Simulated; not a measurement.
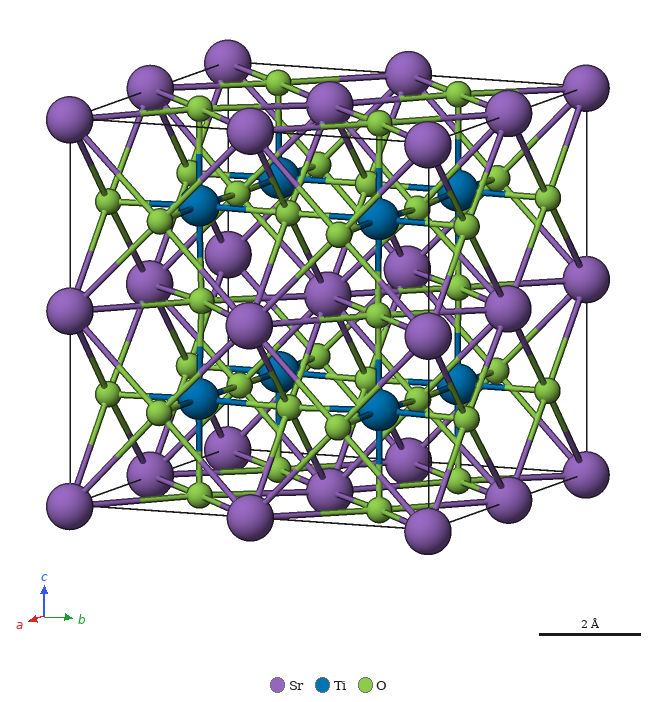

*The starting structure (ball-and-stick view of the cell of the calculation, seen slightly off an axis). An atom can appear more than once, as a periodic image.*

Sr8Ti8O23 (charge +2): geometry relaxation (part 1 of 2)

System: Sr8Ti8O23 (defect cell, 39 atoms in the cell, total charge +2).
Method: DFT, PBEsol, PAW, plane waves.

### Log
```
Pseudopotentials: kind: paw
Functional definition: PBEsol
  exchange = pbesol_x
  correlation = pbesol_c
Crystal: 39 atoms, lattice volume = 471.423 Å³
Basis set: ecut = 420 eV, 9171 PW (Γ), exchange–correlation on 108×108×108 points (8 copies of the dense FFT grid, shifted against one another)
Bands: 195, of which v1, the nominal top of the filled ones, is band 156 counted from 1 (155 counted from 0)
Symmetry: 1 space group operations
k-points: 1
Non-local potential: Sr, projectors of the file, l = 0: 3, l = 1: 2, l = 2: 2
Non-local potential: Ti, projectors of the file, l = 0: 3, l = 1: 2, l = 2: 3, l = 3: 1
Non-local potential: O, projectors of the file, l = 0: 2, l = 1: 2, l = 2: 1
PAW form: soft (Blöchl's): semilocal exchange-correlation on the pseudo side does not see the compensation charge
PAW frozen core: Sr, regenerated for the run's functional, and the local potential with it (the file was generated under x = pbe(κ = 0.804, μ = 0.2195149727645171), c = pbe(β = 0.06672455060314922))
PAW frozen core: Ti, regenerated for the run's functional, and the local potential with it (the file was generated under x = pbe(κ = 0.804, μ = 0.2195149727645171), c = pbe(β = 0.06672455060314922))
PAW frozen core: O, regenerated for the run's functional, and the local potential with it (the file was generated under x = pbe(κ = 0.804, μ = 0.2195149727645171), c = pbe(β = 0.06672455060314922))
PAW one-centre angular grid: Sr, 110 points (default); XC on 64 Gauss nodes
PAW one-centre angular grid: Ti, 590 points (default); XC on 64 Gauss nodes
PAW one-centre angular grid: O, 110 points (default); XC on 64 Gauss nodes
Initial density: superposition of atomic densities (neutral atoms scaled as one to the charged cell's electrons: chi_scale 0, normalization atom), corrected by the library's trained network
Initial wavefunctions: pseudopotential atomic-orbital guess
Functional: x = pbesol(κ = 0.804, μ = 0.12345679012345678), c = pbesol(β = 0.046)
SCF iter   1: F=—  HF=-60717.208740 eV  |F-HF|=—  |Δ(HF+E_count)|=         —  Δρ=1.81e-2  dr2=3.96e0  ethr=1.77e-3  ⟨swp⟩=7.0  Hψ=871  notcnv=0  defer=5
preconditioner: auto → Resta (q_TF=auto, 2.547 Å⁻¹)  ε∞=5.9  [insulator: Δε(μ)=1.827 eV  Ē_g=11.746 eV  σ=0.010 eV  W_gap=1.00  n_scr=122 (ndim 8)  ℏωp=26.0 eV  f_vac=0.000  D(μ)=0.00/eV (n_scr^D=0)  ε∞_Penn≈5.9]
SCF iter   2: F=—  HF=-60716.604933 eV  |F-HF|=—  |Δ(HF+E_count)|=   6.04e-1  Δρ=1.02e-2  dr2=1.57e0  ethr=1.27e-3  ⟨swp⟩=3.0  Hψ=235  notcnv=0  defer=30
SCF iter   3: F=—  HF=-60716.201351 eV  |F-HF|=—  |Δ(HF+E_count)|=   4.04e-1  Δρ=2.46e-3  dr2=4.38e-2  ethr=5.02e-4  ⟨swp⟩=3.0  Hψ=331  notcnv=0  defer=30
SCF iter   4: F=—  HF=-60716.192938 eV  |F-HF|=—  |Δ(HF+E_count)|=   8.41e-3  Δρ=9.22e-4  dr2=4.34e-3  ethr=1.40e-5  ⟨swp⟩=3.0  Hψ=312  notcnv=0  defer=30
SCF iter   5: F=—  HF=-60716.192357 eV  |F-HF|=—  |Δ(HF+E_count)|=   5.81e-4  Δρ=2.11e-4  dr2=2.51e-4  ethr=1.39e-6  ⟨swp⟩=2.0  Hψ=322  notcnv=0  defer=30
SCF iter   6: F=-60716.192381 eV  HF=-60716.192384 eV  |F-HF|=2.71e-6  |Δ(HF+E_count)|=   2.66e-5  Δρ=6.18e-5  dr2=1.82e-5  ethr=7.21e-9  ⟨swp⟩=13.0  Hψ=1343  notcnv=0
SCF 1 converged in 6 iterations: F = -60716.192381 eV  dr2 = 1.82e-5
  greatest PAW one-centre occupation: 0.999 electrons in one spin orbital (limit 2), on the Ti atom at site 15 (counted from 0), in its partial waves of l = 0
relax step   1: F+E_penalty+E_count = -60716.19238123 eV  Δ(F+E_penalty+E_count) = +0.000e0 eV  max|allowed force component| = 4.551e0 eV/Å  Δτ_max = 0.0000 Å  (6 SCF iters, dr2 threshold 2.25e-5 eV, accepted)
Initial density: handed on by an earlier stage of this run
Initial wavefunctions: those handed on with the density
iter 1 solved again at ethr=8.25e-4 eV; its pass at ethr=3.10e-3 eV (dr2=2.57e0 eV) is discarded
SCF iter   1: F=—  HF=-60718.740152 eV  |F-HF|=—  |Δ(HF+E_count)|=         —  Δρ=1.57e-2  dr2=2.56e0  ethr=8.25e-4  ⟨swp⟩=1.0  Hψ=687  notcnv=0  defer=32
preconditioner: auto → Resta (q_TF=auto, 2.547 Å⁻¹)  ε∞=5.7  [insulator: Δε(μ)=2.430 eV  Ē_g=12.078 eV  σ=0.010 eV  W_gap=1.00  n_scr=122 (ndim 8)  ℏωp=26.0 eV  f_vac=0.011  D(μ)=0.00/eV (n_scr^D=0)  ε∞_Penn≈5.7]
SCF iter   2: F=—  HF=-60718.230052 eV  |F-HF|=—  |Δ(HF+E_count)|=   5.10e-1  Δρ=7.55e-3  dr2=5.61e-1  ethr=8.22e-4  ⟨swp⟩=3.0  Hψ=268  notcnv=0  defer=32
SCF iter   3: F=—  HF=-60718.095514 eV  |F-HF|=—  |Δ(HF+E_count)|=   1.35e-1  Δρ=5.06e-3  dr2=1.64e-1  ethr=1.80e-4  ⟨swp⟩=3.0  Hψ=468  notcnv=0  defer=32
SCF iter   4: F=—  HF=-60718.063934 eV  |F-HF|=—  |Δ(HF+E_count)|=   3.16e-2  Δρ=1.77e-3  dr2=1.79e-2  ethr=5.25e-5  ⟨swp⟩=3.0  Hψ=289  notcnv=0  defer=32
SCF iter   5: F=—  HF=-60718.060034 eV  |F-HF|=—  |Δ(HF+E_count)|=   3.90e-3  Δρ=1.03e-3  dr2=5.69e-3  ethr=5.73e-6  ⟨swp⟩=3.0  Hψ=273  notcnv=0  defer=32
SCF iter   6: F=—  HF=-60718.059200 eV  |F-HF|=—  |Δ(HF+E_count)|=   8.35e-4  Δρ=3.82e-4  dr2=7.01e-4  ethr=1.82e-6  ⟨swp⟩=2.0  Hψ=279  notcnv=0  defer=32
SCF iter   7: F=—  HF=-60718.059194 eV  |F-HF|=—  |Δ(HF+E_count)|=   5.24e-6  Δρ=1.61e-4  dr2=1.18e-4  ethr=2.25e-7  ⟨swp⟩=2.0  Hψ=278  notcnv=0  defer=32
SCF iter   8: F=-60718.059217 eV  HF=-60718.059244 eV  |F-HF|=2.72e-5  |Δ(HF+E_count)|=   5.00e-5  Δρ=8.53e-5  dr2=4.16e-5  ethr=3.21e-8  ⟨swp⟩=12.0  Hψ=1042  notcnv=0
SCF 2 converged in 8 iterations: F = -60718.059217 eV  dr2 = 4.16e-5
  greatest PAW one-centre occupation: 0.999 electrons in one spin orbital (limit 2), on the Ti atom at site 13 (counted from 0), in its partial waves of l = 0
relax step   2: F+E_penalty+E_count = -60718.05921699 eV  Δ(F+E_penalty+E_count) = -1.867e0 eV  max|allowed force component| = 1.609e0 eV/Å  Δτ_max = 0.1949 Å  (8 SCF iters, dr2 threshold 1.00e-4 eV, accepted)
iter 1 solved again at ethr=2.26e-4 eV; its pass at ethr=3.10e-3 eV (dr2=7.05e-1 eV) is discarded
preconditioner: auto → Resta (q_TF=auto, 2.547 Å⁻¹)  ε∞=5.7  [insulator: Δε(μ)=2.504 eV  Ē_g=12.034 eV  σ=0.010 eV  W_gap=1.00  n_scr=122 (ndim 8)  ℏωp=26.0 eV  f_vac=0.009  D(μ)=0.00/eV (n_scr^D=0)  ε∞_Penn≈5.7]
relax step   3: F+E_penalty+E_count = -60718.42333338 eV  Δ(F+E_penalty+E_count) = -3.641e-1 eV  max|allowed force component| = 8.631e-1 eV/Å  Δτ_max = 0.1257 Å  (6 SCF iters, dr2 threshold 1.00e-4 eV, accepted)
preconditioner: auto → Resta (q_TF=auto, 2.547 Å⁻¹)  ε∞=5.7  [insulator: Δε(μ)=2.603 eV  Ē_g=12.033 eV  σ=0.010 eV  W_gap=1.00  n_scr=122 (ndim 8)  ℏωp=26.0 eV  f_vac=0.009  D(μ)=0.00/eV (n_scr^D=0)  ε∞_Penn≈5.7]
SCF 4 converged in 6 iterations: F = -60718.403203 eV  dr2 = 1.52e-6
  greatest PAW one-centre occupation: 0.999 electrons in one spin orbital (limit 2), on the Ti atom at site 14 (counted from 0), in its partial waves of l = 0
relax step   4: F+E_penalty+E_count = -60718.40320254 eV  Δ(F+E_penalty+E_count) = +2.013e-2 eV  max|allowed force component| = 4.687e-1 eV/Å  Δτ_max = 0.0914 Å  (6 SCF iters, dr2 threshold 9.31e-5 eV, rejected (line search))
SCF iter   1: F=—  HF=-60718.500716 eV  |F-HF|=—  |Δ(HF+E_count)|=         —  Δρ=4.54e-3  dr2=1.28e-1  ethr=2.67e-4  ⟨swp⟩=5.0  Hψ=394  notcnv=0  defer=32
preconditioner: auto → Resta (q_TF=auto, 2.547 Å⁻¹)  ε∞=5.7  [insulator: Δε(μ)=2.514 eV  Ē_g=12.018 eV  σ=0.010 eV  W_gap=1.00  n_scr=122 (ndim 8)  ℏωp=26.0 eV  f_vac=0.008  D(μ)=0.00/eV (n_scr^D=0)  ε∞_Penn≈5.7]
SCF iter   2: F=—  HF=-60718.481902 eV  |F-HF|=—  |Δ(HF+E_count)|=   1.88e-2  Δρ=2.33e-3  dr2=4.07e-2  ethr=4.11e-5  ⟨swp⟩=2.0  Hψ=232  notcnv=0  defer=32
SCF iter   3: F=—  HF=-60718.474142 eV  |F-HF|=—  |Δ(HF+E_count)|=   7.76e-3  Δρ=4.80e-4  dr2=1.50e-3  ethr=1.30e-5  ⟨swp⟩=3.0  Hψ=264  notcnv=0  defer=32
SCF iter   4: F=—  HF=-60718.473264 eV  |F-HF|=—  |Δ(HF+E_count)|=   8.78e-4  Δρ=1.68e-4  dr2=1.73e-4  ethr=4.81e-7  ⟨swp⟩=2.0  Hψ=284  notcnv=0  defer=32
SCF iter   5: F=—  HF=-60718.473237 eV  |F-HF|=—  |Δ(HF+E_count)|=   2.74e-5  Δρ=4.71e-5  dr2=1.40e-5  ethr=5.54e-8  ⟨swp⟩=2.0  Hψ=278  notcnv=0  defer=32
SCF iter   6: F=—  HF=-60718.473748 eV  |F-HF|=—  |Δ(HF+E_count)|=   5.11e-4  Δρ=2.21e-5  dr2=1.50e-6  ethr=4.49e-9  ⟨swp⟩=2.0  Hψ=319  notcnv=0  defer=32
SCF iter   7: F=—  HF=-60718.473748 eV  |F-HF|=—  |Δ(HF+E_count)|=   8.52e-8  Δρ=5.52e-6  dr2=1.35e-7  ethr=4.81e-10  ⟨swp⟩=2.0  Hψ=305  notcnv=0  defer=32
SCF iter   8: F=-60718.473748 eV  HF=-60718.473748 eV  |F-HF|=6.64e-9  |Δ(HF+E_count)|=   1.52e-8  Δρ=1.92e-6  dr2=1.39e-8  ethr=3.21e-11  ⟨swp⟩=14.0  Hψ=926  notcnv=0
SCF 5 converged in 8 iterations: F = -60718.473748 eV  dr2 = 1.39e-8
relax step   5: F+E_penalty+E_count = -60718.47374798 eV  Δ(F+E_penalty+E_count) = -5.041e-2 eV  max|allowed force component| = 3.427e-2 eV/Å  Δτ_max = 0.0365 Å  (8 SCF iters, accepted)
SCF iter   1: F=—  HF=-60718.476043 eV  |F-HF|=—  |Δ(HF+E_count)|=         —  Δρ=1.37e-3  dr2=7.15e-3  ethr=3.24e-5  ⟨swp⟩=3.0  Hψ=363  notcnv=0  defer=32
preconditioner: auto → Resta (q_TF=auto, 2.547 Å⁻¹)  ε∞=5.7  [insulator: Δε(μ)=2.577 eV  Ē_g=12.022 eV  σ=0.010 eV  W_gap=1.00  n_scr=122 (ndim 8)  ℏωp=26.0 eV  f_vac=0.008  D(μ)=0.00/eV (n_scr^D=0)  ε∞_Penn≈5.7]
SCF iter   2: F=—  HF=-60718.474716 eV  |F-HF|=—  |Δ(HF+E_count)|=   1.33e-3  Δρ=7.36e-4  dr2=2.31e-3  ethr=2.29e-6  ⟨swp⟩=1.0  Hψ=225  notcnv=0  defer=32
SCF iter   3: F=—  HF=-60718.474773 eV  |F-HF|=—  |Δ(HF+E_count)|=   5.64e-5  Δρ=1.00e-4  dr2=4.13e-5  ethr=7.42e-7  ⟨swp⟩=2.0  Hψ=269  notcnv=0  defer=32
SCF iter   4: F=—  HF=-60718.474650 eV  |F-HF|=—  |Δ(HF+E_count)|=   1.23e-4  Δρ=3.42e-5  dr2=5.37e-6  ethr=1.32e-8  ⟨swp⟩=2.0  Hψ=313  notcnv=0  defer=32
SCF iter   5: F=—  HF=-60718.474650 eV  |F-HF|=—  |Δ(HF+E_count)|=   2.26e-7  Δρ=8.54e-6  dr2=5.15e-7  ethr=1.72e-9  ⟨swp⟩=2.0  Hψ=279  notcnv=0  defer=32
SCF iter   6: F=-60718.474650 eV  HF=-60718.474650 eV  |F-HF|=1.20e-8  |Δ(HF+E_count)|=   1.83e-8  Δρ=3.20e-6  dr2=4.02e-8  ethr=3.21e-11  ⟨swp⟩=12.0  Hψ=906  notcnv=0
SCF 6 converged in 6 iterations: F = -60718.474650 eV  dr2 = 4.02e-8
relax step   6: F+E_penalty+E_count = -60718.47465029 eV  Δ(F+E_penalty+E_count) = -9.023e-4 eV  max|allowed force component| = 1.902e-2 eV/Å  Δτ_max = 0.0155 Å  (6 SCF iters, accepted)
```

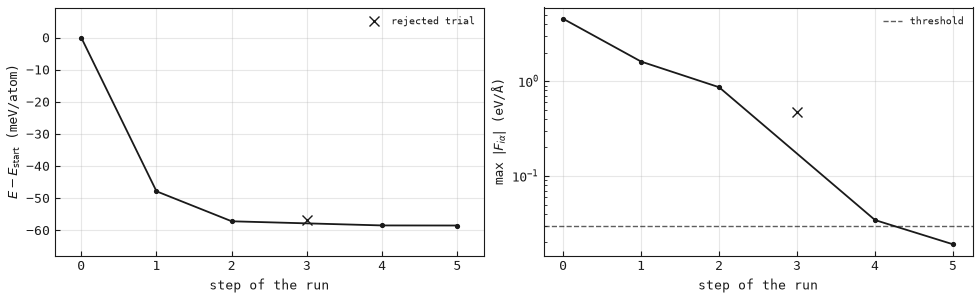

*Progress of the relaxation, step by step (the first geometry is step 0 here and step 1 in the log).*

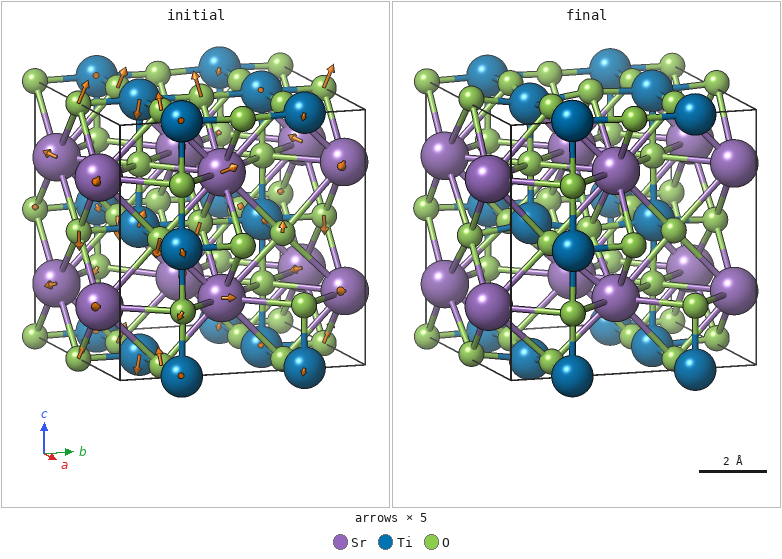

*Before (left) and after (right) the relaxation, at one scale (ball-and-stick view of the cell of the calculation (origin shifted), seen slightly off an axis). The orange arrows give the displacements, magnified 5 times.*

The largest move is that of O35, 0.20 Å. Largest moves by element: O 0.20 Å, Sr 0.15 Å, Ti 0.13 Å. The cell stays as it was. Distances before and after: Sr7–O35 2.681 → 2.946 Å, Sr5–O32 2.699 → 2.889 Å, Sr7–O29 2.748 → 2.933 Å, Sr3–O35 2.726 → 2.907 Å. Among the angles that change: O24–Ti9–O28 178.5° → 163.2°, O25–Ti10–O29 178.6° → 163.3°, Ti10–O35–Ti12 179.1° → 166.9°. Over 5 geometry steps the energy falls by 58.5 meV per atom. The largest force component goes from 4.6 to 0.019 eV/Å. The line search rejected the trial step at point 3 (counted from 0) and went back. (Atoms are counted from 1 in the order of the input.)

```
SCF converged after 6 iterations
Free energy (F): -60718.474650 eV
Harris-Foulkes:  -60718.474650 eV  (|F-HF|=1.20e-8)
Internal energy: -60718.474650 eV  (E = F + TS)
E sigma→0 (E₀):  -60718.474650 eV
Fermi energy:    10.904528 eV
--- Per-component energies (eV) ---
  E_band       = -1699.846985
  E_kinetic    = 8157.358501
  E_local      = -19152.870479  (includes V_loc(G=0)·N_el)
  E_nonlocal   = 2758.796053
  E_hartree    = 6723.240757
  E_xc         = -3834.212110
  E_vxc        = -4430.959640  (∫ρ·V_xc dr)
  E_paw        = -32813.571433  (= ΣΔE_a)
  E_vpaw       = -2478.714913  (= ΣTr[D̂ρ^β])
  E_aug_tail   = 0.057622  (compensation charges beyond the density's cutoff)
  E_ewald      = -22560.275038
  E_core_change = 3.001476  (= ΣΔE_core)
  E_smearing   = -0.000000  (= −TS)
  E_closure    = -0.000000  (closes the sum)
  E_deformation_potential = 41.227651  (in the stress; not in F)
  Σ components = -60718.474650   (vs F -60718.474650, Δ=0.00e0)
```

Time and hardware: the PBEsol relaxation behind this (39 atoms in its input) took 4.3 s (wall time) on one NVIDIA H100 GPU, with 4 threads of AMD EPYC 7R13. Launch command: `dft run in.yaml --threads 4 --pin off --max-ram 42750MiB --runs-dir r --events-out ev --progress --plain --backend cuda --devices 0, --max-vram 37GiB`. The host was shared, so the time is rough. The program was a development build.
